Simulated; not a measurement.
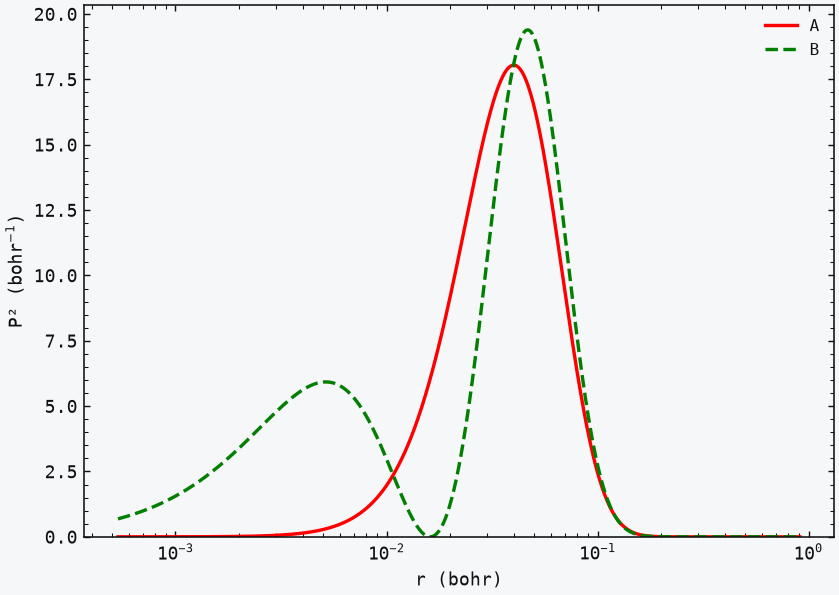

The plutonium ion Pu⁶³⁺ in the configuration [Ar] 3d10 4s2 4p1. The calculation used the in-house radial solver at this level: scalar-relativistic Kohn-Sham, SCAN, spin-unpolarised, spherical densities, finite nucleus.

The plot shows the radial probability densities P² of 2p and 2s.

Which curve belongs to which orbital?

A is 2p; B is 2s. 2p: outer maximum at 0.0401 bohr, ⟨r⟩ = 0.0519 bohr, 0 nodes, eigenvalue −22.94 keV; 2s: outer maximum at 0.0467 bohr, ⟨r⟩ = 0.0554 bohr, 1 node, eigenvalue −26.98 keV.

Time and hardware: the run behind this took 0.1 s of wall time on one thread (processor not recorded).
